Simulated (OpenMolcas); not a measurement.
**Run report: CH$_{4}$NSi, property calculation (part 3 of 3)**

CH$_{4}$NSi, multiplicity 2, SMILES N=C[SiH2]; MN15/Ahlrichs_VDZ, UKS, PCM solvent dimethylsulfoxide (OpenMolcas 26.06). The geometry comes from this level: GFN2-xTB.

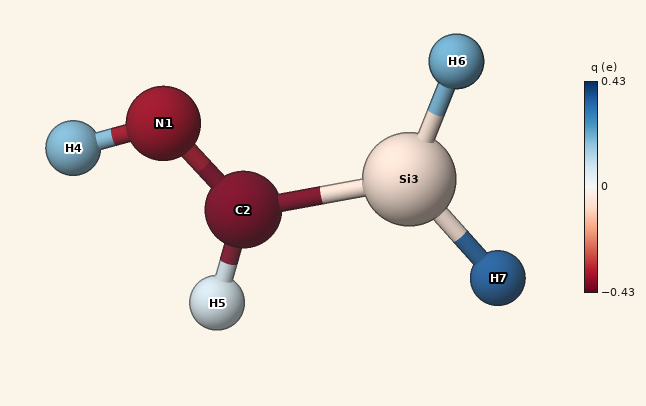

**Figure 1.** Mulliken charges, as the colour of each atom (ball-and-stick view, seen at a tilt; atoms are numbered from 1 in the order of the input). By element: N −0.37, C −0.41, Si −0.06 and H +0.08 to +0.36 e.

The run was set up as follows.

## The input
```
* CH4NSi Kohn-Sham DFT
>>> EXPORT MOLCAS_PRINT=2
&GATEWAY
Coord
7
angstrom
N       -1.548860      -0.132150      -0.159430
C       -0.314040      -0.117140      -0.518110
Si       0.986230       0.201460       0.727650
H       -2.206780      -0.315210      -0.914920
H        0.010790      -0.289530      -1.556520
H        0.698950       0.439760       2.123830
H        2.373720       0.212800       0.297500
Basis=Ahlrichs_VDZ
Group=NoSym
RF-Input
PCM-Model
Solvent=dimethylsulfoxide
End of RF-Input
&SEWARD
GridInput
Grid=UltraFine
End of Grid
&SCF
UHF
Spin=2
KSDFT=2
1.0 HYB_MGGA_X_MN15
1.0 MGGA_C_MN15
PrOrbitals=0
```

Command:
```bash
export MOLCAS_MEM=1860
pymolcas job.inp > job.log
```

## Key numbers

| quantity | value |
| --- | --- |
| outcome | converged |
| total energy | −384.317041 hartree |
| basis functions | 39 |
| ⟨S²⟩ | 0.764 |
| dipole moment | 4.01 debye |
| hardware | 1 thread of Arm Neoverse V2, 24 GiB of memory available, shared host |
| wall time | 17 s |
| peak memory | 0.37 GiB |

## Notes

Settings noted for this run: grid set to UltraFine (from default).
